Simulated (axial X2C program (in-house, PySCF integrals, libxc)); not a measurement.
## Run report: PbO, relativistic diatomic calculation

- system: PbO. The reference is closed-shell PbO; the roots are vertical excitation energies. The distance is the PBE0 minimum at charge 0.
- method: EOM-EE-CCSD, two-component X2C with atomic mean-field Coulomb and Gaunt terms, Pb dyall-acv3z, O dyall-av3z (cores contracted) (axial X2C program (in-house, PySCF integrals, libxc))

### Input file
```
{"zs": [82, 8], "q": 0, "bas": ["dyall-acv3z", "dyall-av3z"], "r0": 1.92, "eom": "ee", "thr": -1.0, "nmax": 88}
```

The line is the task of a batch: nuclear charges, charge, bases, a first guess of the distance and further settings. This report covers the levels named above. The log is that of the reference distance 1.907 Å.

The run was one of a batch that the task file lists, launched with:
```bash
python <driver script> task.json out
```

### Output
```
two-component X2C + atomic mean field  HF
basis functions 232  fitting functions 1211  grid points 5077
iter        total energy     max residual
   1     -20960.071566460     1.51e+01
   2     -20961.015614377     4.63e-01
   3     -20961.020772744     1.15e-01
   4     -20961.025108839     9.95e-02
   5     -20961.025514819     9.51e-03
   6     -20961.025642042     2.03e-02
   7     -20961.025725362     1.62e-03
   8     -20961.025767903     3.25e-03
   9     -20961.025774751     1.22e-03
  10     -20961.025777308     2.11e-04
  11     -20961.025777901     4.56e-04
  12     -20961.025778067     1.25e-04
  13     -20961.025778114     3.52e-05
  14     -20961.025778138     7.78e-05
  15     -20961.025778147     4.39e-05
  16     -20961.025778149     3.06e-06
  17     -20961.025778149     2.93e-06
  18     -20961.025778149     2.34e-06
  19     -20961.025778149     9.16e-08
converged
one-electron -29023.83309455  Coulomb 8298.36562763  exact exchange -397.39523959  xc functional 0.00000000  nuclear repulsion 182.03474062  atomic mean-field constant -20.19781226
correlated 10  virtual 294  natural virtual 88  E(MP2) -0.355624351  MP2 remainder -0.044065073
iter   CCSD correlation   residual
   1     -0.273400558   2.79e-01
   2     -0.292582643   2.08e-01
   3     -0.297990709   4.65e-02
   4     -0.299298950   2.60e-02
   5     -0.299595851   1.24e-02
   6     -0.299826638   7.39e-03
   7     -0.299808583   3.50e-03
   8     -0.299793059   1.94e-03
   9     -0.299878262   1.16e-03
  10     -0.299850680   6.30e-04
  11     -0.299858603   3.29e-04
  12     -0.299860574   1.62e-04
  13     -0.299856196   8.50e-05
  14     -0.299856286   4.81e-05
  15     -0.299855910   2.67e-05
  16     -0.299855400   1.26e-05
  17     -0.299855475   5.34e-06
  18     -0.299855486   3.18e-06
(T) -0.018146008604737925  T1 0.0658  D1 0.1055  max T2 0.053
EOM-EE-CCSD roots
2*Omega      energy/Eh   energy/eV  one-particle weight
    0       0.09464126      2.5753      0.928
    0       0.10566771      2.8754      0.923
    0       0.10947911      2.9791      0.942
    0       0.13478827      3.6678      0.896
    0       0.14311709      3.8944      0.892
    2       0.09600019      2.6123      0.921
    2       0.10296696      2.8019      0.920
    2       0.11527284      3.1367      0.935
    2       0.14028307      3.8173      0.895
    4       0.10815486      2.9430      0.901
    4       0.13832816      3.7641      0.917
    4       0.14876047      4.0480      0.905
    6       0.14074722      3.8299      0.896
```

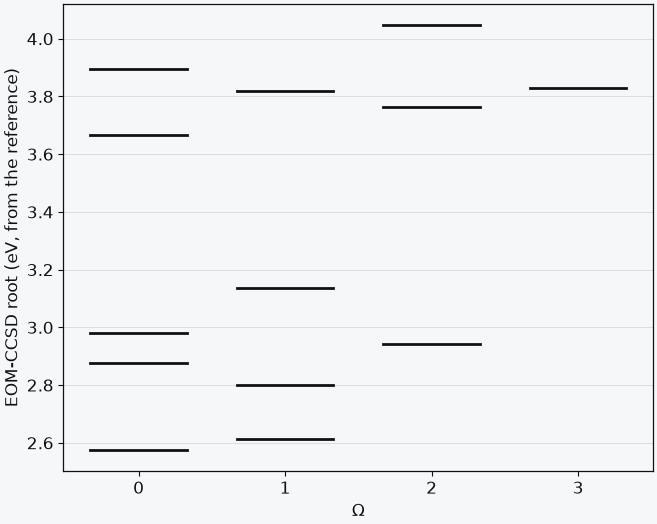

Figure 1. EOM-CCSD roots by Ω at 1.91 Å. The lowest has Ω = 0 and lies at 2.575 eV, with one-particle weight 0.93.

### Results in brief

- outcome: converged
- HF energy of the reference PbO: −20961.02578 hartree
- MP2 energy of the reference PbO: −20961.38140 hartree
- CCSD energy of the reference PbO (with the MP2 share of the virtual spinors left out of the coupled-cluster step): −20961.36970 hartree
- CCSD(T) energy of the reference PbO: −20961.38784 hartree
- T1 diagnostic (spinor form; for a closed shell √2 times the usual value): 0.066
- hardware: 1 thread of Arm Neoverse V1, 24 GiB of memory available, shared host
- wall time: 25 s
- peak memory: 0.73 GiB
